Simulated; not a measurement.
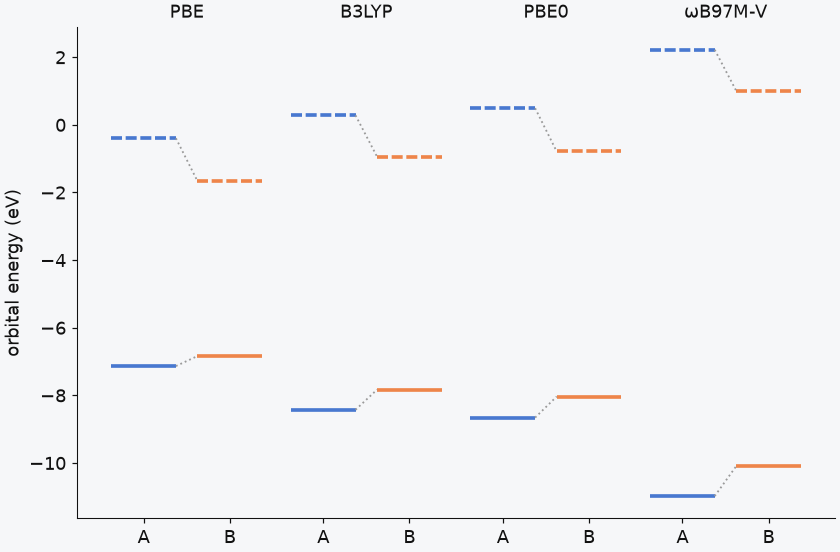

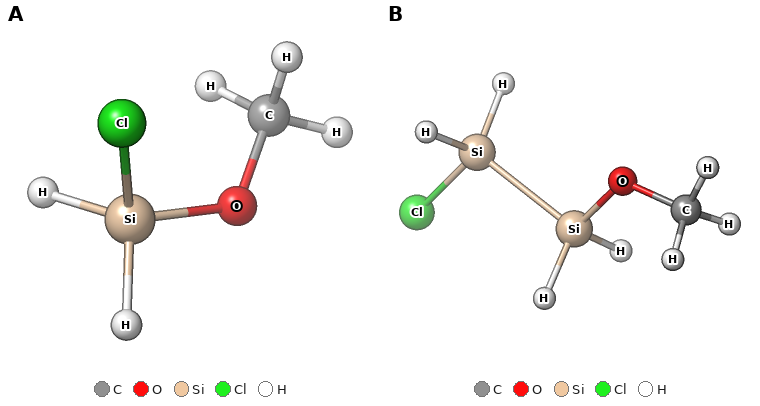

One change: A, CH₅ClOSi (SMILES CO[SiH2]Cl), becomes B, CH₇ClOSi₂ (SMILES CO[SiH2][SiH2]Cl). Cl on Si is replaced by SiH₂Cl (bound through Si). HOMO (solid) and LUMO (dashed) computed in def2-TZVPP at PBE0-D4/def2-TZVP geometries, both minima by their frequencies, gas phase. Empty levels above zero depend strongly on the basis.

> What does the change do to HOMO and LUMO?

PBE: the HOMO rises by 0.30 eV, the LUMO falls by 1.27 eV, and the separation goes from 6.74 to 5.17 eV. B3LYP: the HOMO rises by 0.60 eV, the LUMO falls by 1.22 eV, and the separation goes from 8.71 to 6.89 eV. PBE0: the HOMO rises by 0.62 eV, the LUMO falls by 1.28 eV, and the separation goes from 9.15 to 7.25 eV. ωB97M-V: the HOMO rises by 0.89 eV, the LUMO falls by 1.22 eV, and the separation goes from 13.20 to 11.09 eV.

> Do the functionals agree on the effect?

They agree on the direction for both levels; the HOMO shift lies between 0.30 and 0.89 eV and the LUMO shift between −1.28 and −1.22 eV, while the separations themselves differ by up to 6.5 eV between functionals.

Known limits of this run: one conformer of each flexible molecule.
